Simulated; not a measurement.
# MoS2 monolayer (2H): phonons and vibrational spectra, part 3 of 3

Task: relax MoS2 monolayer (2H), then find its harmonic phonons.

DFT PBEsol, scalar-relativistic, plane waves, PAW; PAW set soft_1.

So far. Step 3 (Tight relaxation): The largest force component left is 0.033 meV/Å, within the tolerances set. Step 4 (Zone-centre response): Before it was imposed, the acoustic sum rule was missed by 5.2e-5 eV/Å² and the charge sum rule by 0.0013 e. Small misses are needed for a sound result but don't prove that mesh and cutoff are converged. The lowest optical mode is real, 286 cm⁻¹.

**5. The dispersion**

Stability and thermal properties need the whole zone. Linear response on a 6×6×1 q mesh gives force constants as far as a supercell of that size would, and the tensors from the zone-centre run are typed in so that the long-range dipole term is interpolated apart.

Contents of input.yaml:

```yaml
crystal:
  lattice:
    - [3.1406011151, 0.0, 0.0]
    - [-1.5703005576, 2.7198403489, 0.0]
    - [0.0, 0.0, 30.0]
  atoms:
    - { symbol: Mo, position: [0.3333333333, 0.6666666667, 0.3333333333] }
    - { symbol: S, position: [0.6666666667, 0.3333333333, 0.3852806503] }
    - { symbol: S, position: [0.6666666667, 0.3333333333, 0.2813860164] }
  periodic: [true, true, false]
kpoints:
  mp_grid: { grid: [12, 12, 1] }
hamiltonian:
  xc: pbesol
  pseudopotentials: { kind: paw, paw: { folder: soft_1 }, xc_functional: pbe }
scf:
  occupations: { method: fixed }
output:
  eigenvalues: true
phonons:
  method: dfpt
  qmesh: [6, 6, 1]
  temperatures: { t_max: 1000, t_step: 50 }
  qpath:
    path:
      - [0.0, 0.0, 0.0]
      - [0.5, 0.0, 0.0]
      - [0.33333333, 0.33333333, 0.0]
      - [0.0, 0.0, 0.0]
    npoints: 10
  isolated: true
  non_analytic_term:
    high_frequency_dielectric_tensor: [[3.8332, 0.0, 0.0], [0.0, 3.8332, 0.0], [0.0, 0.0, 1.1701]]
    born_effective_charges:
      - { species: Mo, tensor: [[-1.1311, 0.0, 0.0], [0.0, -1.1311, 0.0], [0.0, 0.0, -0.0808]] }
      - { species: S, tensor: [[0.5655, 0.0, 0.0], [0.0, 0.5655, 0.0], [0.0, 0.0, 0.0404]] }
      - { species: S, tensor: [[0.5655, 0.0, 0.0], [0.0, 0.5655, 0.0], [0.0, 0.0, 0.0404]] }
    source: "zone-centre run at this cell"
```

Started as:

```bash
dft run input.yaml --threads 8 --pin off --max-ram 16384MiB --backend cpu --events-out ev --progress --plain --runs-dir out
```

Numbers of over 12 decimals in the logs are rounded to 6 here.

The program printed:

```text
Warning: phonons: the dynamical matrix that this run interpolates holds no multipole term above the dipole-dipole one, and a site of this crystal is no centre of inversion, so its interpolated transverse optical and acoustic branches and sound speeds can stay off near Gamma, and the density of states and the thermodynamics with them. What a run solves at a wave vector of phonons.qpoints, Gamma apart, where the deck admits one, is free of this, and under fd what a larger phonons.supercell samples
[...]
Crystal: 3 atoms, lattice volume = 256.258 Å³
Basis set: ecut = 420 eV, 4961 PW (Γ), exchange–correlation on 48×48×432 points (8 copies of the dense FFT grid, shifted against one another)
Bands: 17, of which v1, the nominal top of the filled ones, is band 13 counted from 1 (12 counted from 0)
Symmetry: 12 space group operations
k-points: 19 of 144 (time reversal used)
[...]
SCF iter   1: F=—  HF=-6671.600524 eV  |F-HF|=—  |Δ(HF+E_count)|=         —  Δρ=3.93e-2  dr2=5.77e0  ethr=3.10e-3  ⟨swp⟩=7.8  Hψ=2362  notcnv=0  defer=30
[...]
SCF iter  12: F=-6670.174277 eV  HF=-6670.174277 eV  |F-HF|=3.64e-12  |Δ(HF+E_count)|=  2.82e-11  Δρ=1.39e-8  dr2=7.04e-13  ethr=1.00e-12  ⟨swp⟩=19.9  Hψ=3695  notcnv=0
SCF 1 converged in 12 iterations: F = -6670.174277 eV  dr2 = 7.04e-13
[...]
NSCF: frozen V_eff on 19 k-points
[...]
DFPT response loops at q = (0, 0, 0) (fractional): preconditioner auto → none (the input reference at scf.mixing.eps_inf says where Resta's filter doesn't serve); β = 0.50; Broyden in place of MSR1
[...]
SCF converged after 12 iterations
Free energy (F): -6670.174277 eV
[...]
Internal energy: -6670.174277 eV  (E = F + TS)
E sigma→0 (E₀):  -6670.174277 eV
Fermi energy:    -5.968624 eV
[...]
--- Band table (eV; the first three rows and the last of 19) ---
  k-point 0: bands = [... 9 lower, -7.8155, -7.4266, -7.4266, -6.0406, -3.0716, -3.0716, -2.7952, -2.7952]
  k-point 1: bands = [... 9 lower, -8.2923, -7.5995, -7.1148, -6.0836, -3.2190, -3.1071, -2.9207, -2.8820]
  k-point 2: bands = [... 9 lower, -8.1506, -8.0049, -7.0302, -6.3012, -3.6041, -3.2856, -3.2095, -2.4509]
  k-point 18: bands = [... 9 lower, -9.5309, -8.9136, -8.1442, -5.9686, -4.1622, -2.9125, -2.2536, -0.8395]
--- Phonons (Γ-DFPT): 4 representative perturbations + reference (Σ response iterations 20) ---
  ASR residual: 1.976e-5 → 0.000e0 eV/Å²; symmetrization residual: 4.653e-6 eV/Å²
  ASR residual per site (eV/Å²): 1.56e-5 1.98e-5 1.98e-5
  Γ frequencies (cm⁻¹): 0.00 0.00 0.00 285.72 285.72 386.51 386.51 406.71 472.24
--- Phonons (arbitrary-q DFPT): 7 irreducible q on the 6×6×1 mesh ---
  q = [0.0000, 0.0000, 0.0000] (star 1, of the zone-centre solve; hermiticity 2.95e-7, symmetrization 1.70e-11): -0.00 0.00 0.00 285.72 285.72 386.51 386.51 406.71 472.24
  q = [0.0000, 0.1667, 0.0000] (star 6, 6 solved perturbations on 78 of 144 k-point pairs; hermiticity 3.86e-7, symmetrization 7.46e-11): 45.75 81.28 129.72 292.33 308.00 372.17 383.15 410.49 450.09
[...]
q = [0.1667, 0.1667, 0.0000] (star 6, 4 solved perturbations in 444 linear systems a pass and spin channel, the states on 144 of 144 k-point pairs; hermiticity 3.45e-7, symmetrization 8.17e-11): 105.22 141.96 187.99 303.81 328.83 353.39 380.28 409.73 416.38
[...]
sum rule: each row above includes the acoustic sum rule's correction from the zone centre's row sums; it moved no ω² by more than (0.41 cm⁻¹)²
  mesh force constants: q→R imaginary residual 7.64e-19; ASR residual 1.976e-5 → 0.000e0 eV/Å²; symmetrization residual 1.066e-14 eV/Å²
  interpolated dispersion: 31 rows × 9 modes
  density of states and harmonic sums: on the 24×24×1 q-mesh, interpolated from the force constants of a 6×6×1 supercell (with the dipole–dipole term of supplied tensors)
  largest difference from the sums on the solved wave vectors: F 2.60e-2 eV, S 3.27e-5 and C_V 6.73e-6 eV/K
  zero-point energy: 0.164064 eV/cell   skipped modes (ω ≤ 0): 3   left out of the sums: 5.79e-4 of the cell's modes: C_V's classical limit lies that fraction below 3 k_B per atom; for a crystal, a wire or a layer, F and S can be off by more, and a phonons.interpolated_qmesh denser along its periods is the remedy for the sampling
```

Elapsed: 6.5 min, on 8 threads of Arm Neoverse N1, shared host; peak memory 1.8 GiB; 51 min of CPU time.

This step gave:

```yaml
sum_rule_residual_before_enforcement: 1.98e-5 eV/Å²
lowest_frequency_on_the_path: 0 cm⁻¹
highest_frequency_on_the_path_or_at_a_solved_wavevector: 472.2 cm⁻¹
mean_frequency: 294.1 cm⁻¹
lowest_mode_on_the_q_mesh_acoustic_modes_at_gamma_apart: 45.75 cm⁻¹
zero_point_energy_per_atom: 54.69 meV
heat_capacity_at_300_k: 20.86 J/(mol atoms K)
vibrational_entropy_at_300_k: 21.26 J/(mol atoms K)
edges_of_the_widest_gap_between_branches_on_path_and_mesh: 235.9, 285.7 cm⁻¹
```

Frequencies (cm⁻¹) solved at each irreducible wavevector; negative means imaginary. Frequencies by wavevector, by row:

| q in reciprocal lattice units | star | mode 1 | mode 2 | mode 3 | mode 4 | mode 5 | mode 6 | mode 7 | mode 8 | mode 9 |
| --- | --- | --- | --- | --- | --- | --- | --- | --- | --- | --- |
| 0 0 0 | 1 | 0 | 0 | 0 | 285.7 | 285.7 | 386.5 | 386.5 | 406.7 | 472.2 |
| 0 0.1667 0 | 6 | 45.8 | 81.3 | 129.7 | 292.3 | 308 | 372.2 | 383.1 | 410.5 | 450.1 |
| 0 0.3333 0 | 6 | 128.8 | 137.9 | 213.7 | 302.6 | 335 | 353.4 | 373.6 | 405.2 | 411.6 |
| 0 -0.5 0 | 3 | 156.5 | 171.9 | 235.9 | 307 | 334.4 | 353.6 | 368.1 | 388.6 | 409.7 |
| 0.1667 0.1667 0 | 6 | 105.2 | 142 | 188 | 303.8 | 328.8 | 353.4 | 380.3 | 409.7 | 416.4 |
| 0.1667 0.3333 0 | 12 | 164 | 179 | 220.9 | 317.8 | 333.9 | 346.6 | 376.6 | 386 | 404 |
| 0.3333 0.3333 0 | 2 | 179.8 | 186.1 | 235.1 | 323.7 | 336.2 | 336.4 | 376.7 | 383.5 | 395.7 |

Interpolated from a 6×6×1 q mesh, with the LO-TO term (at Γ the limit along the path; where Γ stands inside the path, tables give the limit on arrival). Phonon branches along the path, in cm⁻¹:

| point | branch 1 | branch 2 | branch 3 | branch 4 | branch 5 | branch 6 | branch 7 | branch 8 | branch 9 |
| --- | --- | --- | --- | --- | --- | --- | --- | --- | --- |
| Γ | 0 | 0 | 0 | 286 | 286 | 386 | 386 | 407 | 472 |
| M | 156 | 172 | 236 | 307 | 334 | 354 | 368 | 389 | 410 |
| K | 180 | 186 | 235 | 324 | 336 | 336 | 377 | 384 | 396 |
| Γ | 0 | 0 | 0 | 286 | 286 | 386 | 386 | 407 | 472 |

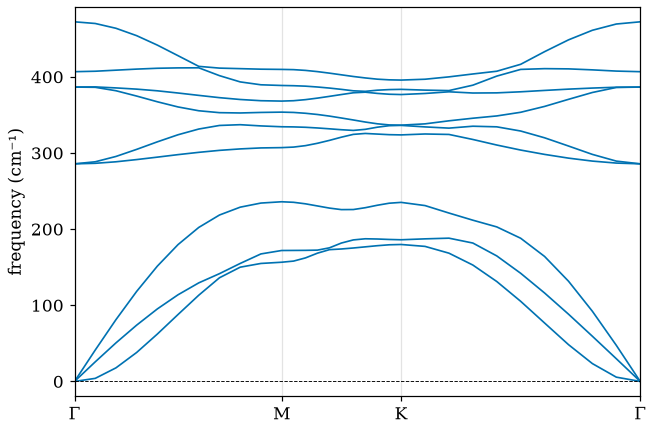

Phonon branches along the path.

The phonon density of states has structure finer than the step of the table below, so its rows give means over 25 cm⁻¹, whole bins alone (the curve runs from 2.5 to 472 cm⁻¹). Peaks (cm⁻¹: height): 172.5: 0.0405, 227.5: 0.0315, 307.5: 0.0485, 332.5: 0.0876, 352.5: 0.0638, 377.5: 0.101, 407.5: 0.0912.

Tetrahedra on a 24×24×1 mesh, mean over bins of 5 cm-1. Interpolated from a 6×6×1 q mesh. The phonon density of states by wavenumber; means over each step:

| wavenumber (cm⁻¹) | phonon density of states (1/cm⁻¹/cell) |
| --- | --- |
| 25 | 0.00313 |
| 50 | 0.00467 |
| 75 | 0.00643 |
| 100 | 0.00878 |
| 125 | 0.0125 |
| 150 | 0.0227 |
| 175 | 0.0292 |
| 200 | 0.0107 |
| 225 | 0.0206 |
| 250 | 1.9e-4 |
| 275 | 0.00143 |
| 300 | 0.0311 |
| 325 | 0.0435 |
| 350 | 0.0364 |
| 375 | 0.0572 |
| 400 | 0.0500 |
| 425 | 0.0137 |
| 450 | 0.00505 |

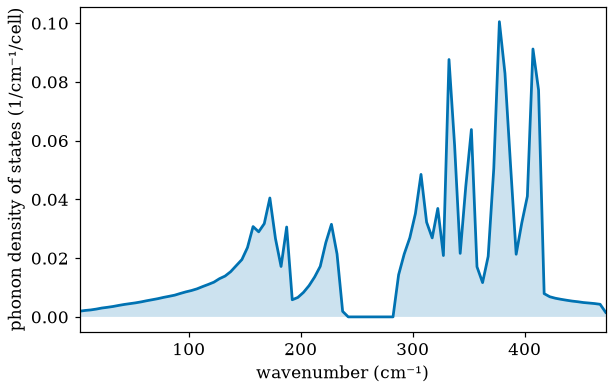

Phonon density of states against wavenumber.

The partial phonon density of states has structure finer than the step of the table below, so its rows give means over 25 cm⁻¹, whole bins alone (the curve runs from -10 to 496 cm⁻¹). Peaks (cm⁻¹: height): Mo 171.5: 0.0225, 225.7: 0.0177, 378.6: 0.0371, 410.4: 0.0200; S 171.5: 0.0143, 305.3: 0.0408, 334.0: 0.0725, 349.9: 0.0493, 378.6: 0.0511, 410.4: 0.0639.

Phonopy on the run's constants, 21x21x1 mesh, Gaussian sigma 3.6 cm-1. Interpolated from a 6×6×1 q mesh. The partial phonon density of states by wavenumber; means over each step; values in 1/cm⁻¹/cell:

| wavenumber (cm⁻¹) | Mo | S |
| --- | --- | --- |
| 25 | 0.00173 | 0.00125 |
| 50 | 0.00252 | 0.00186 |
| 75 | 0.00396 | 0.00296 |
| 100 | 0.00510 | 0.00385 |
| 125 | 0.00699 | 0.00520 |
| 150 | 0.0132 | 0.00948 |
| 175 | 0.0182 | 0.0107 |
| 200 | 0.00757 | 0.00346 |
| 225 | 0.0129 | 0.00699 |
| 250 | 5.2e-4 | 2.5e-4 |
| 275 | 1.7e-6 | 0.00197 |
| 300 | 1.6e-4 | 0.0300 |
| 325 | 4.1e-4 | 0.0428 |
| 350 | 0.00145 | 0.0357 |
| 375 | 0.0225 | 0.0336 |
| 400 | 0.0147 | 0.0357 |
| 425 | 0.00453 | 0.00986 |
| 450 | 0.00208 | 0.00297 |
| 475 | 6.8e-4 | 0.00101 |

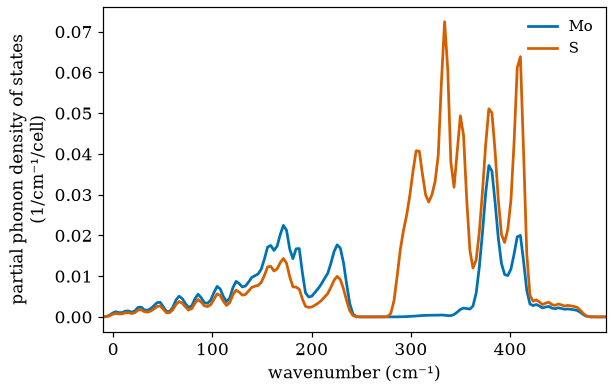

Partial phonon density of states, plotted against wavenumber.

Harmonic thermodynamic functions per atom, from the density of states. Interpolated from a 6×6×1 q mesh. Thermodynamic functions, by row:

| T (K) | F_vib (meV/atom) | S (J/mol-atom/K) | C_V (J/mol-atom/K) |
| --- | --- | --- | --- |
| 0 | 54.69 | 0 | 0 |
| 100 | 52.9 | 4.733 | 8.094 |
| 200 | 43.48 | 13.5 | 17.11 |
| 300 | 25.33 | 21.26 | 20.86 |
| 400 | -0.06 | 27.51 | 22.5 |
| 500 | -31.31 | 32.63 | 23.33 |
| 600 | -67.42 | 36.93 | 23.8 |
| 700 | -107.7 | 40.62 | 24.09 |
| 800 | -151.5 | 43.85 | 24.28 |
| 900 | -198.4 | 46.72 | 24.42 |
| 1000 | -248.2 | 49.3 | 24.51 |

Symmetry leaves 7 wavevectors to solve. The lowest mode among them, the acoustic zeros apart, lies at q = (0, 0.167, 0) and is real, 45.8 cm⁻¹.

**6. Isotope substitution, element Mo, natural mass 95.95 amu**

An isotope changes the mass and not the force constants, so no new electronic calculation is needed; the shifts show which modes move this element.

The same force constants with the mass of Mo changed from 95.950 to 99.907 u (phonopy, no LO-TO term). Both lists are sorted by frequency; levels can cross, so a row need not hold one and the same mode. Modes under 3 cm⁻¹ are left out. Isotope shifts, by row:

| q | rank | natural mass (cm⁻¹) | changed mass (cm⁻¹) |
| --- | --- | --- | --- |
| 0 0 0 | 4 | 285.7 | 285.7 |
| 0 0 0 | 5 | 285.7 | 285.7 |
| 0 0 0 | 6 | 386.5 | 383.4 |
| 0 0 0 | 7 | 386.5 | 383.4 |
| 0 0 0 | 8 | 406.7 | 406.7 |
| 0 0 0 | 9 | 472.2 | 468.5 |
| 0 0.1667 0 | 1 | 45.75 | 45.23 |
| 0 0.1667 0 | 2 | 81.28 | 80.32 |
| 0 0.1667 0 | 3 | 129.7 | 128.1 |
| 0 0.1667 0 | 4 | 292.3 | 292.3 |
| 0 0.1667 0 | 5 | 308 | 307.8 |
| 0 0.1667 0 | 6 | 372.2 | 370.6 |
| 0 0.1667 0 | 7 | 383.1 | 380 |
| 0 0.1667 0 | 8 | 410.5 | 409.1 |
| 0 0.1667 0 | 9 | 450.1 | 446.4 |
| 0 0.3333 0 | 1 | 128.8 | 127.3 |
| 0 0.3333 0 | 2 | 137.9 | 136.3 |
| 0 0.3333 0 | 3 | 213.7 | 210.7 |
| 0 0.3333 0 | 4 | 302.6 | 302.6 |
| 0 0.3333 0 | 5 | 335 | 334.9 |
| 0 0.3333 0 | 6 | 353.4 | 353.1 |
| 0 0.3333 0 | 7 | 373.6 | 370.4 |
| 0 0.3333 0 | 8 | 405.2 | 401.8 |
| 0 0.3333 0 | 9 | 411.6 | 409.6 |
| 0 -0.5 0 | 1 | 156.5 | 154.7 |
| 0 -0.5 0 | 2 | 171.9 | 169.8 |
| 0 -0.5 0 | 3 | 235.9 | 232.4 |
| 0 -0.5 0 | 4 | 307 | 307 |
| 0 -0.5 0 | 5 | 334.4 | 334.4 |
| 0 -0.5 0 | 6 | 353.6 | 353.5 |
| 0 -0.5 0 | 7 | 368.1 | 364.9 |
| 0 -0.5 0 | 8 | 388.6 | 385.6 |
| 0 -0.5 0 | 9 | 409.7 | 407.7 |

A mode of this element alone would shift by -2.00 %. The highest zone-centre frequency without the field goes from 472.2 to 468.5 cm⁻¹ (-0.8 %). The product of the frequency ratios over all optical modes at Γ is 0.976; the product rule, (m/m′)^(3k/2) (M′/M)^(3/2) with k = 1 such atoms and M the mass of the cell, gives 0.976.

**7. Isotope substitution, element S, natural mass 32.06 amu**

The same for S, from 32.06 to 33.97 u.

The same force constants with the mass of S changed from 32.060 to 33.968 u (phonopy, no LO-TO term). Both lists are sorted by frequency; levels can cross, so a row need not hold one and the same mode. Modes under 3 cm⁻¹ are left out. Isotope shifts, by row:

| q | rank | natural mass (cm⁻¹) | changed mass (cm⁻¹) |
| --- | --- | --- | --- |
| 0 0 0 | 4 | 285.7 | 277.6 |
| 0 0 0 | 5 | 285.7 | 277.6 |
| 0 0 0 | 6 | 386.5 | 379.9 |
| 0 0 0 | 7 | 386.5 | 379.9 |
| 0 0 0 | 8 | 406.7 | 395.1 |
| 0 0 0 | 9 | 472.2 | 464.2 |
| 0 0.1667 0 | 1 | 45.75 | 45.17 |
| 0 0.1667 0 | 2 | 81.28 | 80.3 |
| 0 0.1667 0 | 3 | 129.7 | 128.3 |
| 0 0.1667 0 | 4 | 292.3 | 284 |
| 0 0.1667 0 | 5 | 308 | 299.5 |
| 0 0.1667 0 | 6 | 372.2 | 363.6 |
| 0 0.1667 0 | 7 | 383.1 | 376.8 |
| 0 0.1667 0 | 8 | 410.5 | 401 |
| 0 0.1667 0 | 9 | 450.1 | 442.6 |
| 0 0.3333 0 | 1 | 128.8 | 127.2 |
| 0 0.3333 0 | 2 | 137.9 | 136.1 |
| 0 0.3333 0 | 3 | 213.7 | 211.8 |
| 0 0.3333 0 | 4 | 302.6 | 294 |
| 0 0.3333 0 | 5 | 335 | 325.5 |
| 0 0.3333 0 | 6 | 353.4 | 343.9 |
| 0 0.3333 0 | 7 | 373.6 | 367.6 |
| 0 0.3333 0 | 8 | 405.2 | 398.7 |
| 0 0.3333 0 | 9 | 411.6 | 402.8 |
| 0 -0.5 0 | 1 | 156.5 | 154.5 |
| 0 -0.5 0 | 2 | 171.9 | 170 |
| 0 -0.5 0 | 3 | 235.9 | 233.9 |
| 0 -0.5 0 | 4 | 307 | 298.2 |
| 0 -0.5 0 | 5 | 334.4 | 324.9 |
| 0 -0.5 0 | 6 | 353.6 | 343.7 |
| 0 -0.5 0 | 7 | 368.1 | 362.3 |
| 0 -0.5 0 | 8 | 388.6 | 381.8 |
| 0 -0.5 0 | 9 | 409.7 | 401.2 |

A mode of this element alone would shift by -2.85 %. The highest zone-centre frequency without the field goes from 472.2 to 464.2 cm⁻¹ (-1.7 %). The product of the frequency ratios over all optical modes at Γ is 0.871; the product rule, (m/m′)^(3k/2) (M′/M)^(3/2) with k = 2 such atoms and M the mass of the cell, gives 0.871.

**8. Summary of results**

* space group after relaxation (within 0.01 Å): P-6m2
* area per atom: 2.85 Å²
* gap on the k-mesh: 1.81 eV
* highest optical mode at the zone centre (no LO-TO term): 472 cm⁻¹
* lowest optical zone-centre mode: 286 cm⁻¹
* largest Born charge (third of the trace): -0.781 e
* lowest mode on the q mesh (acoustic modes at Γ apart): 45.8 cm⁻¹
* highest frequency on the path or at a solved wavevector: 472 cm⁻¹
* zero-point energy per atom: 54.7 meV
* heat capacity at 300 K: 20.9 J/(mol atoms K)
* vibrational entropy at 300 K: 21.3 J/(mol atoms K)
* imaginary modes on the 6×6×1 q mesh: none

The structure is a minimum as far as tested: no mode is imaginary at the 7 irreducible wavevectors of the 6×6×1 mesh, and the softest away from the acoustic zeros lies at 46 cm⁻¹. Without the field, the optical modes at Γ span 286 to 472 cm⁻¹. The strongest infrared line is at 386 cm⁻¹. Averaged over orientations, the strongest Raman line at 532 nm and 300 K is at 386 cm⁻¹. The tensors are the static, non-resonant ones, while 532 nm light (2.33 eV) lies above the computed gap. On the path and the mesh, the widest gap between branches runs from 236 to 286 cm⁻¹. In a sheet or slab the interpolated bending branch near Γ is rough, since the rotational sum rule isn't imposed. Dielectric tensors refer to the cell with its vacuum. The program warns that the interpolation holds no quadrupole term, so branches close to Γ can be off in this crystal. The PAW files were made for PBE and serve the other functionals too. The starting cell was built on a prototype and not taken from a measurement. These are harmonic frequencies at zero temperature: anharmonic shifts, linewidths and thermal expansion are left out.

[Logs are printed without paths, hosts, clocks, repeated set-up lines and the standing remarks that a program may print on its own settings, such as how far it seeks lower states.]

[Hosts, paths, dates, database ids (printed as entryN), source tags and the programs' standing remarks are cut or masked in the printed files.]
